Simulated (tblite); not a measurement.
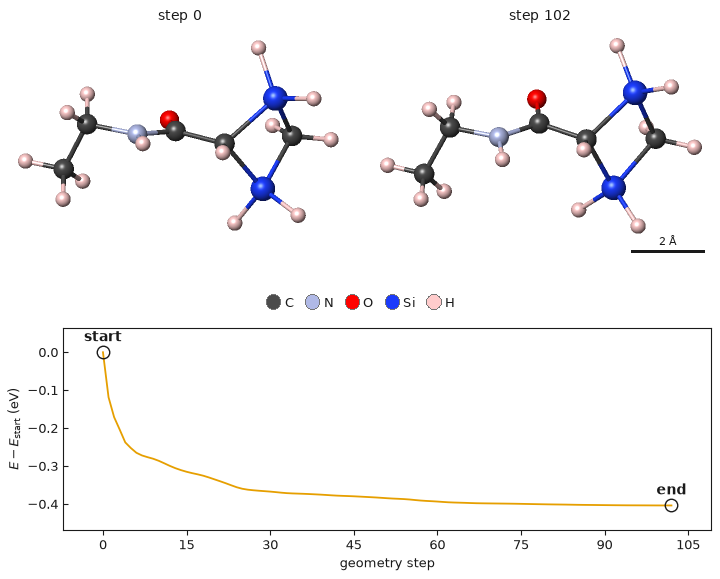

First and last geometry of a relaxation of C$_{5}$H$_{13}$NOSi$_{2}$, with the history of the run. The picture is a ball-and-stick view, seen at a tilt.

Method: GFN2-xTB geometry optimisation, gas phase in tblite 0.8.0. 

> Read the history and describe the run.

It converged. The energy falls by 0.404 eV in 102 geometry steps. The largest move after the best rigid fit is that of the O atom, 0.69 Å. By element the largest moves are O 0.69 Å, H 0.66 Å, C 0.30 Å, Si 0.28 Å, N 0.09 Å. Near-neighbour distances that change, for instance: C–C 1.540 → 1.474 Å, H–Si 1.489 → 1.453 Å, C–Si 1.888 → 1.920 Å, C–N 1.468 → 1.444 Å. Among the angles between lasting bonds that change: Si–C–H 112.1° → 119.3°, Si–C–Si 85.9° → 91.9°, C–C–Si 113.8° → 107.8°. Among other motions, torsion angles change about C–N by about 30°. The run took 0.9 s on 1 thread of Arm Neoverse V2, with other jobs on the host.
